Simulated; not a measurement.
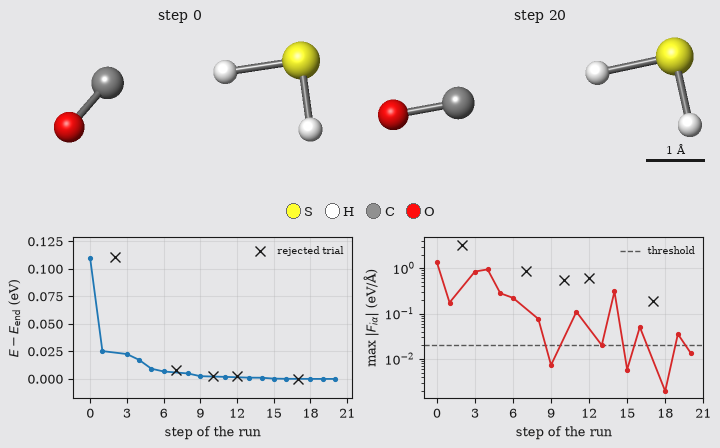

First and last geometry of a relaxation of CH2OS, with the history of the run. Style: ball-and-stick. Shown from a free direction.

The run prepares the start of a later molecular dynamics calculation, from a guessed geometry.

Level of theory: RKS PBE-D4/cc-pVDZ.

Input
```yaml
crystal:
  periodic: [false, false, false]
  atoms:
    - { symbol: S, position_ang: [0.4579, 0.111, -1.7377] }
    - { symbol: H, position_ang: [-0.8001, -0.2975, -1.8597] }
    - { symbol: H, position_ang: [0.3768, 0.1817, -0.4012] }
    - { symbol: C, position_ang: [0.3656, 0.2486, 1.6658] }
    - { symbol: O, position_ang: [-0.4002, -0.2437, 2.3329] }
basis:
  gaussian: { orbitals: cc-pVDZ }
hamiltonian:
  xc: pbe
  dispersion: d4
relax:
  f_tol: 0.02
  max_steps: 40
scf:
  lower_state_search: "off"
```

Launched with:
```bash
dft run input.yaml --threads 1 --pin off --max-ram 2048MiB --backend cpu --events-out ev --progress --plain --runs-dir out
```

Question: Read the history and describe the run.

Answer: It converged. Over 15 accepted moves (20 points after the start) the energy falls by 0.110 eV. Largest force component: 1.4 eV/Å at the start, 0.014 eV/Å at the end. The line search rejected the trial steps at points 2, 7, 10, 12, 17 of the run, counted from 0. The forces were under the threshold at step 9 (counted from 0), but the run went on from there. O5 moves most after the best rigid fit: 0.72 Å. By element the largest moves are O 0.72 Å, C 0.46 Å, H 0.35 Å, S 0.25 Å. Some distances before and after: S1–H2 1.328 → 1.366 Å, S1–H3 1.341 → 1.368 Å, C4–O5 1.129 → 1.145 Å.

Cost: the PBE-D4/cc-pVDZ relaxation behind this (5 atoms in its input) took 15 s on one thread of AMD EPYC 7B13 (Zen 3), with a peak memory of 0.13 GiB. The host was shared, and the program was a development build.
